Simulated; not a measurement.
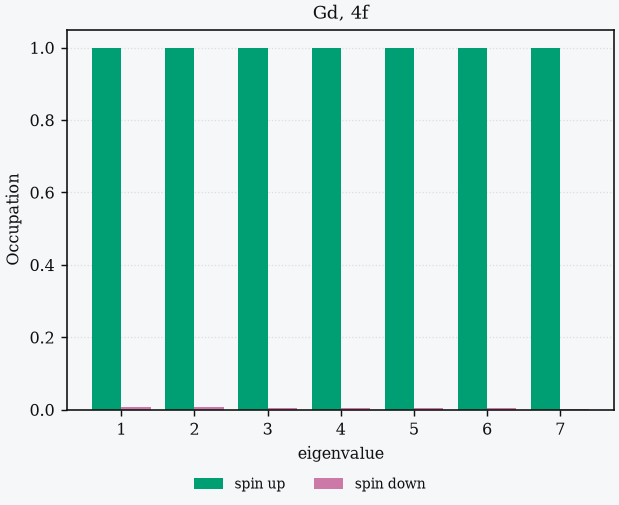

Eigenvalues of the local occupation matrix of the f shell (Löwdin-orthogonalised atomic projectors). System: GdSCl (slab), 3 atoms in the cell, 1H type. Level of theory: DFT PBE+U+D3(BJ), scalar-relativistic, plane waves, PAW, Ueff = 6 eV on Gd f, spin-polarised, 6×6×1 k mesh, Gaussian smearing of 0.1 eV.

Counting eigenvalues over 0.6 as filled, Gd has 7 filled f states (f⁷), 7 up and 0 down; the eigenvalues sum to 7.0.

The run may have settled in a state above the lowest, so this need not be the ground state. The atoms aren't at rest in this cell (largest force 2.8 eV/Å), so the relaxed material can differ. The k mesh is coarse for this system. Spin-orbit coupling is left out, which matters for Gd. Open shells can settle in several states, and this one need not be the lowest.

Timing: the PBE+U+D3(BJ) single point behind this (3 atoms in its input) took 4.5 s of wall time on 4 threads of AMD EPYC 9R14 (Zen 4), with a peak memory of 0.89 GiB. The host was shared, and the program was a development build.
